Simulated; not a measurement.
# Rh(100) / 3 layers Pd(100) / Rh(100): resistance against film thickness, part 2 of 3

Wanted: interface resistance and thickness dependence for Rh(100) / 3 layers Pd(100) / Rh(100).

unnamed code; plane-wave DFT, LDA, PAW files; ballistic transport by layer matching (Landauer), zero bias; PAW set soft_1 (the session's first sound run).

So far. Step 2 (With 3 layers): The lead's potential steps by 3.2 meV from period to period, small in itself. The program estimates the junction's conductance to 4.1 % from the k-mesh, 0.5 % from the leads' distance from neutral and 2.2 % from their steps. Step 3 (With 5 layers, k-mesh 14×14×1, film layers 5): The conductance of the junction is 1.0e15 S/m², 8.7 % under the 1.1e15 S/m² of the last finished run, no more than the error estimates, leads' steps apart, of 4.1 and 5.1 % together.

## Step 4: With 6 layers, k-mesh 14×14×1, film layers 6

The stack now holds 6 film layers; the k-mesh follows the cell, and the energies span -0.27 to 0.27 eV.

System of this step: Rh(100) / 6 layers Pd(100) / Rh(100). The cell holds 14 atoms: 8 Rh and 6 Pd. Its edges and angles: a = 2.689 Å, b = 2.689 Å, c = 27.420 Å, α = 90.0°, β = 90.0°, γ = 90.0°. It derives from Rh and Pd. Regions: lead, 8 atoms (8 Rh); films, 6 atoms (6 Pd). The structure is stacked along c, and the current runs across the ab planes.

Contents of input.yaml:

```yaml
crystal:
  lattice:
    - [2.6891977995, 0.0, 0.0]
    - [0.0, 2.6891977995, 0.0]
    - [0.0, 0.0, 27.4199238258]
  atoms:
    - { symbol: Rh, position: [0.0, 0.0, 0.034674604] }
    - { symbol: Rh, position: [0.5, 0.5, 0.104023812] }
    - { symbol: Rh, position: [0.0, 0.0, 0.1733730199] }
    - { symbol: Rh, position: [0.5, 0.5, 0.2427222279] }
    - { symbol: Pd, position: [0.0, 0.0, 0.3144973599] }
    - { symbol: Pd, position: [0.5, 0.5, 0.3886984159] }
    - { symbol: Pd, position: [0.0, 0.0, 0.462899472] }
    - { symbol: Pd, position: [0.5, 0.5, 0.537100528] }
    - { symbol: Pd, position: [0.0, 0.0, 0.6113015841] }
    - { symbol: Pd, position: [0.5, 0.5, 0.6855026401] }
    - { symbol: Rh, position: [0.0, 0.0, 0.7572777721] }
    - { symbol: Rh, position: [0.5, 0.5, 0.8266269801] }
    - { symbol: Rh, position: [0.0, 0.0, 0.895976188] }
    - { symbol: Rh, position: [0.5, 0.5, 0.965325396] }
kpoints:
  mp_grid: { grid: [14, 14, 1] }
hamiltonian:
  xc: lda
  pseudopotentials: { kind: paw, paw: { folder: soft_1 }, xc_functional: pbe }
scf:
  occupations: { method: fermi_dirac, width: 0.1 }
output:
  transmission:
    leads: [[0, 1]]
    kmesh: [28, 28]
    e_range: [-0.27, 0.27]
    de: 0.036
  write_potential: true
  write_density: true
  volumetric_format: npy
```

Started as:

```
$ dft run input.yaml --threads 4 --pin off --max-ram 8192MiB --backend cpu --events-out ev --progress --plain --runs-dir out
```

Numbers of over 12 decimals in the logs are rounded to 6 here.

What it wrote:

```text
[...]
Crystal: 14 atoms, lattice volume = 198.295 Å³
Basis set: ecut = 420 eV, 3935 PW (Γ)
Bands: 147, of which v1, the nominal top of the filled ones, is band 122 counted from 1 (121 counted from 0)
Symmetry: 16 space group operations
[...]
k-points: 36 of 196
[...]
--- Transmission ---
  basis      : 69 plane waves across, 47 finite elements along
  points     : 120, standing for a mesh of 28 x 28
[...]
filled         : 14.0 meV under the level at which it is neutral
    channels       : 2.219388e0 a spin
[...]
slowest decay  : 0.0133 /Å at (0.4286, 0.2857)
  junction   : crystal 0 to crystal 0, 0.70 to 26.22 Å
    transmission   : 9.028908e-1 a spin
[...]
resistance     : 5.6181e-4 Ω µm² beyond half of each lead's own
[key lines of the parts left out:]
SCF converged after 12 iterations
Free energy (F): -91297.210574 eV
Fermi energy:    20.889429 eV
```

Run time: 1.8 min. Hardware: 4 threads of Arm Neoverse V1, shared host; peak memory 1.3 GiB; 6.3 min of CPU time.

Numbers from this step:

* free energy: -91297.2106 eV
* energy at zero smearing: -91296.8520 eV
* Fermi energy: 20.89 eV
* step of the lead's potential: 7.2 meV
* estimated errors of the lead's conductance: 0, 3.4, 0.6 % (band edges, k-mesh, distance from neutral)
* lead conductance per cell: 2.212 G₀
* conductance of the junction: 1.02e15 S/m²
* junction conductance per cell: 0.9488 G₀
* estimated errors of the junction's conductance: 0.4, 0.7, 5.5, 15905, 3.1 % (energy step, band edges, k-mesh, leads' steps, distance from neutral)
* area resistance that the stack adds (contact term taken off, spin by spin): 0.5618 fΩ m²

Per spin. The transmission, zone mean by energy, zero at the Fermi level:

| energy (eV) | transmission, zone mean |
| --- | --- |
| -0.270 | 1.23 |
| -0.234 | 1.21 |
| -0.198 | 1.17 |
| -0.162 | 1.18 |
| -0.126 | 1.17 |
| -0.090 | 1.16 |
| -0.054 | 1.06 |
| -0.018 | 0.987 |
| 0.018 | 0.903 |
| 0.054 | 0.847 |
| 0.090 | 0.778 |
| 0.126 | 0.732 |
| 0.162 | 0.706 |
| 0.198 | 0.674 |
| 0.234 | 0.650 |
| 0.270 | 0.616 |

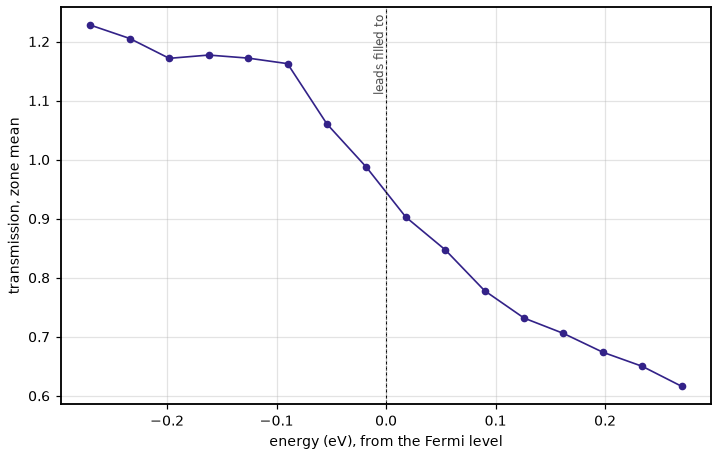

Transmission, zone mean, plotted against energy.

The conductance of the junction is 1.0e15 S/m², 2.0 % under the 1.0e15 S/m² of the last finished run, within the error estimates, leads' steps apart, of 5.1 and 5.5 %. The estimate from the leads' steps, 15905 %, is larger still.

## Step 5: With 8 layers, k-mesh 14×14×1, film layers 8

The stack now holds 8 film layers; the k-mesh follows the cell, and the energies span -0.27 to 0.27 eV.

System of this step: Rh(100) / 8 layers Pd(100) / Rh(100). The cell holds 16 atoms: 8 Rh and 8 Pd. Cell: a = 2.689 Å, b = 2.689 Å, c = 31.489 Å, α = 90.0°, β = 90.0°, γ = 90.0°. It derives from Rh and Pd. Regions: lead, 8 atoms (8 Rh); films, 8 atoms (8 Pd). The structure is stacked along c, and the current runs across the ab planes.

input.yaml, the sections that differ from step 4:

```yaml
crystal:
  lattice:
    - [2.6891977995, 0.0, 0.0]
    - [0.0, 2.6891977995, 0.0]
    - [0.0, 0.0, 31.4890984344]
  atoms:
    - { symbol: Rh, position: [0.0, 0.0, 0.0301937828] }
    - { symbol: Rh, position: [0.5, 0.5, 0.0905813485] }
    - { symbol: Rh, position: [0.0, 0.0, 0.1509689142] }
    - { symbol: Rh, position: [0.5, 0.5, 0.2113564799] }
    - { symbol: Pd, position: [0.0, 0.0, 0.2738564799] }
    - { symbol: Pd, position: [0.5, 0.5, 0.3384689142] }
    - { symbol: Pd, position: [0.0, 0.0, 0.4030813485] }
    - { symbol: Pd, position: [0.5, 0.5, 0.4676937828] }
    - { symbol: Pd, position: [0.0, 0.0, 0.5323062172] }
    - { symbol: Pd, position: [0.5, 0.5, 0.5969186515] }
    - { symbol: Pd, position: [0.0, 0.0, 0.6615310858] }
    - { symbol: Pd, position: [0.5, 0.5, 0.7261435201] }
    - { symbol: Rh, position: [0.0, 0.0, 0.7886435201] }
    - { symbol: Rh, position: [0.5, 0.5, 0.8490310858] }
    - { symbol: Rh, position: [0.0, 0.0, 0.9094186515] }
    - { symbol: Rh, position: [0.5, 0.5, 0.9698062172] }
# kpoints, hamiltonian, scf, output: as in step 4
```

What it wrote:

```text
[...]
Crystal: 16 atoms, lattice volume = 227.722 Å³
Basis set: ecut = 420 eV, 4509 PW (Γ)
Bands: 168, of which v1, the nominal top of the filled ones, is band 140 counted from 1 (139 counted from 0)
Symmetry: 16 space group operations
[...]
k-points: 36 of 196
[...]
--- Transmission ---
  basis      : 69 plane waves across, 54 finite elements along
  points     : 120, standing for a mesh of 28 x 28
[...]
filled         : 14.1 meV under the level at which it is neutral
    channels       : 2.219388e0 a spin
[...]
slowest decay  : 0.0133 /Å at (0.4286, 0.2857)
  junction   : crystal 0 to crystal 0, 0.70 to 30.29 Å
    transmission   : 8.533365e-1 a spin
[...]
resistance     : 6.1307e-4 Ω µm² beyond half of each lead's own
[key lines of the parts left out:]
SCF converged after 12 iterations
Free energy (F): -104986.503252 eV
Fermi energy:    20.692290 eV
```

Elapsed: 2.1 min, on 4 threads; peak memory 1.6 GiB; 7.7 min of CPU time.

Numbers from this step:

| Quantity | Value |
| --- | --- |
| free energy | -104986.5033 eV |
| energy at zero smearing | -104986.0856 eV |
| Fermi energy | 20.69 eV |
| lead conductance per cell | 2.211 G₀ |
| conductance of the junction | 9.66e14 S/m² |
| junction conductance per cell | 0.9017 G₀ |
| estimated errors of the junction's conductance | 0.4, 1.2, 4.9, 988.3, 2.5 % (energy step, band edges, k-mesh, leads' steps, distance from neutral) |
| area resistance that the stack adds (contact term taken off, spin by spin) | 0.6131 fΩ m² |

Per spin. Table of transmission, zone mean by energy, zero at the Fermi level:

| energy (eV) | transmission, zone mean |
| --- | --- |
| -0.270 | 1.28 |
| -0.234 | 1.21 |
| -0.198 | 1.10 |
| -0.162 | 1.07 |
| -0.126 | 1.04 |
| -0.090 | 1.04 |
| -0.054 | 1.01 |
| -0.018 | 0.951 |
| 0.018 | 0.853 |
| 0.054 | 0.842 |
| 0.090 | 0.760 |
| 0.126 | 0.689 |
| 0.162 | 0.658 |
| 0.198 | 0.630 |
| 0.234 | 0.616 |
| 0.270 | 0.582 |

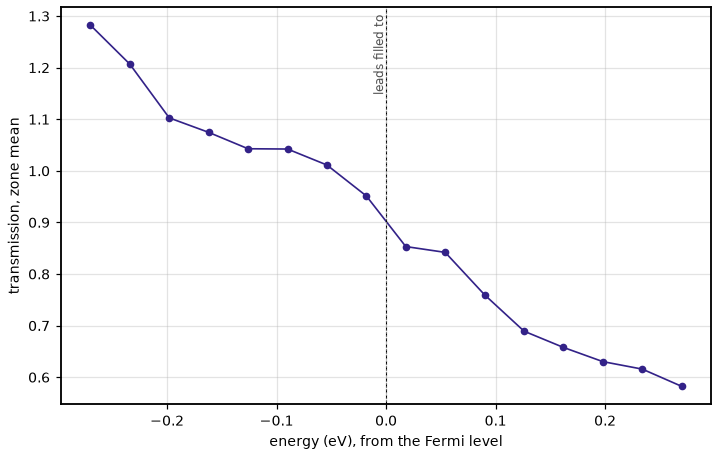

Transmission, zone mean against energy.

The conductance of the junction is 9.7e14 S/m², 5.0 % under the 1.0e15 S/m² of the last finished run, within the error estimates, leads' steps apart, of 5.5 and 4.9 %. The estimate from the leads' steps, 988 %, is larger still.

## Step 6: With 10 layers, k-mesh 14×14×1, film layers 10

The stack now holds 10 film layers; the k-mesh follows the cell, and the energies span -0.27 to 0.27 eV.

System of this step: Rh(100) / 10 layers Pd(100) / Rh(100). The cell holds 18 atoms: 8 Rh and 10 Pd. Cell: a = 2.689 Å, b = 2.689 Å, c = 35.558 Å, α = 90.0°, β = 90.0°, γ = 90.0°. It derives from Rh and Pd. Regions: lead, 8 atoms (8 Rh); films, 10 atoms (10 Pd). The structure is stacked along c, and the current runs across the ab planes.

input.yaml, the sections that differ from step 5:

```yaml
crystal:
  lattice:
    - [2.6891977995, 0.0, 0.0]
    - [0.0, 2.6891977995, 0.0]
    - [0.0, 0.0, 35.558273043]
  atoms:
    - { symbol: Rh, position: [0.0, 0.0, 0.0267385033] }
    - { symbol: Rh, position: [0.5, 0.5, 0.0802155098] }
    - { symbol: Rh, position: [0.0, 0.0, 0.1336925163] }
    - { symbol: Rh, position: [0.5, 0.5, 0.1871695229] }
    - { symbol: Pd, position: [0.0, 0.0, 0.2425172235] }
    - { symbol: Pd, position: [0.5, 0.5, 0.2997356183] }
    - { symbol: Pd, position: [0.0, 0.0, 0.3569540131] }
    - { symbol: Pd, position: [0.5, 0.5, 0.4141724078] }
    - { symbol: Pd, position: [0.0, 0.0, 0.4713908026] }
    - { symbol: Pd, position: [0.5, 0.5, 0.5286091974] }
    - { symbol: Pd, position: [0.0, 0.0, 0.5858275922] }
    - { symbol: Pd, position: [0.5, 0.5, 0.6430459869] }
    - { symbol: Pd, position: [0.0, 0.0, 0.7002643817] }
    - { symbol: Pd, position: [0.5, 0.5, 0.7574827765] }
    - { symbol: Rh, position: [0.0, 0.0, 0.8128304771] }
    - { symbol: Rh, position: [0.5, 0.5, 0.8663074837] }
    - { symbol: Rh, position: [0.0, 0.0, 0.9197844902] }
    - { symbol: Rh, position: [0.5, 0.5, 0.9732614967] }
# kpoints, hamiltonian, scf, output: as in step 5
```

What it wrote:

```text
[...]
Crystal: 18 atoms, lattice volume = 257.150 Å³
Basis set: ecut = 420 eV, 5099 PW (Γ)
Bands: 190, of which v1, the nominal top of the filled ones, is band 158 counted from 1 (157 counted from 0)
Symmetry: 16 space group operations
[...]
k-points: 36 of 196
[...]
--- Transmission ---
  basis      : 69 plane waves across, 60 finite elements along
  points     : 120, standing for a mesh of 28 x 28
[...]
filled         : 12.3 meV under the level at which it is neutral
    channels       : 2.219388e0 a spin
[...]
slowest decay  : 0.0131 /Å at (0.4286, 0.2857)
  junction   : crystal 0 to crystal 0, 0.70 to 34.35 Å
    transmission   : 8.295802e-1 a spin
[...]
resistance     : 6.6596e-4 Ω µm² beyond half of each lead's own
[key lines of the parts left out:]
SCF converged after 12 iterations
Free energy (F): -118675.759365 eV
Fermi energy:    20.542107 eV
```

Elapsed: 2.7 min, on 4 threads; peak memory 1.9 GiB.

Numbers from this step:

| Quantity | Value |
| --- | --- |
| free energy | -118675.7594 eV |
| energy at zero smearing | -118675.2677 eV |
| Fermi energy | 20.54 eV |
| step of the lead's potential | 7.3 meV |
| estimated errors of the lead's conductance | 0, 3.4, 0.5 % (band edges, k-mesh, distance from neutral) |
| lead conductance per cell | 2.213 G₀ |
| conductance of the junction | 9.19e14 S/m² |
| junction conductance per cell | 0.8581 G₀ |
| estimated errors of the junction's conductance | 1.1, 1.2, 4.9, 57.2, 2.3 % (energy step, band edges, k-mesh, leads' steps, distance from neutral) |
| area resistance that the stack adds (contact term taken off, spin by spin) | 0.6660 fΩ m² |

Per spin. Transmission, zone mean against energy, zero at the Fermi level:

| energy (eV) | transmission, zone mean |
| --- | --- |
| -0.270 | 1.27 |
| -0.234 | 1.27 |
| -0.198 | 1.18 |
| -0.162 | 1.09 |
| -0.126 | 1.08 |
| -0.090 | 0.983 |
| -0.054 | 0.912 |
| -0.018 | 0.917 |
| 0.018 | 0.830 |
| 0.054 | 0.757 |
| 0.090 | 0.718 |
| 0.126 | 0.688 |
| 0.162 | 0.653 |
| 0.198 | 0.599 |
| 0.234 | 0.582 |
| 0.270 | 0.568 |

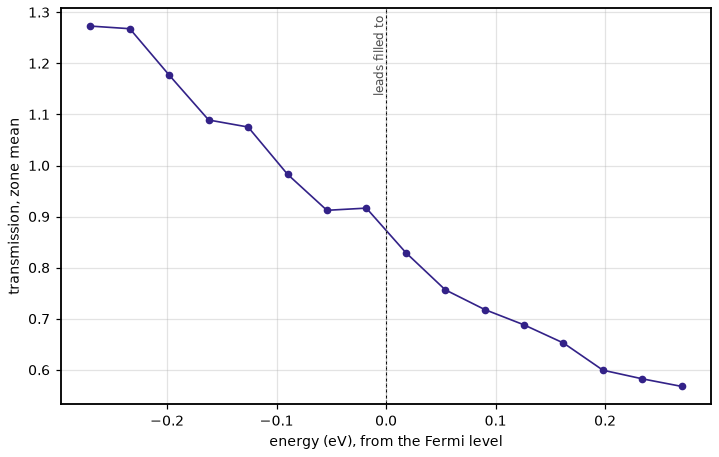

Transmission, zone mean, plotted against energy.

The conductance of the junction is 9.2e14 S/m², 4.8 % under the 9.7e14 S/m² of the last finished run, within the error estimates, leads' steps apart, of 4.9 and 4.9 %. The estimate from the leads' steps, 57 %, is larger still.

## Step 7: The ladder

Times are for 4 threads of Arm Neoverse V1, shared host. The series side by side:

| no. | film layers | area resistance that the stack adds (contact term taken off, spin by spin) (fΩ m²) | conductance of the junction (S/m²) | time | memory (GiB) |
| --- | --- | --- | --- | --- | --- |
| 1 | 3 | 0.4589 | 1.14e15 | 3.1 min | 1.3 |
| 2 | 5 | 0.5425 | 1.04e15 | 1.7 min | 1.2 |
| 3 | 6 | 0.5618 | 1.02e15 | 1.8 min | 1.3 |
| 4 | 8 | 0.6131 | 9.66e14 | 2.1 min | 1.6 |
| 5 | 10 | 0.6660 | 9.19e14 | 2.7 min | 1.9 |

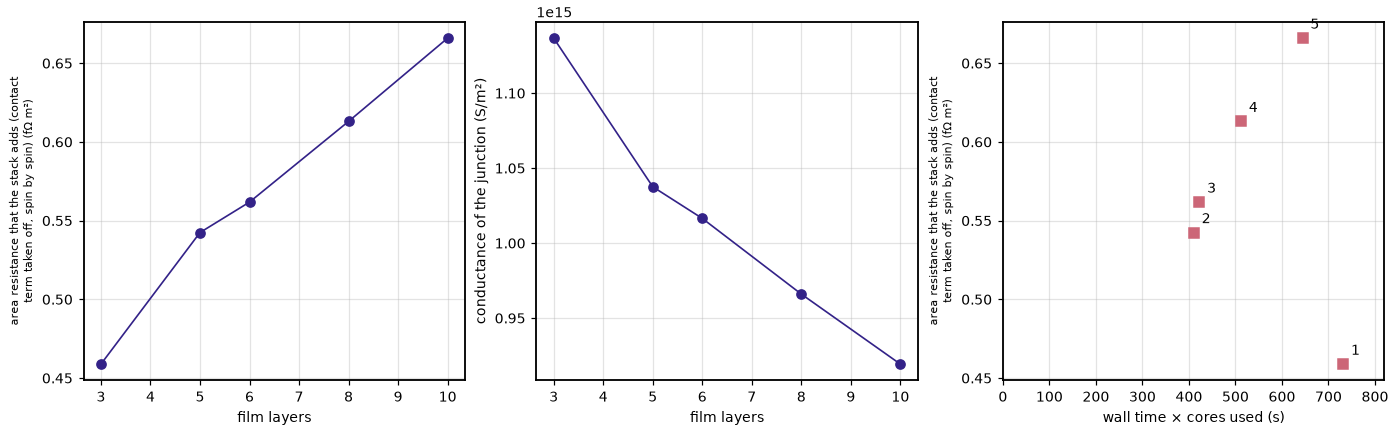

The series as plots; the last panel sets the first result against cost, with the runs numbered as in the table.

(Continued in part 3 of 3.)

[Logs are printed without paths, hosts, clocks, repeated set-up lines and the standing remarks that a program may print on its own settings, such as how far it seeks lower states.]

[Hosts, paths, dates, database ids (printed as entryN), source tags and the programs' standing remarks are cut or masked in the printed files.]
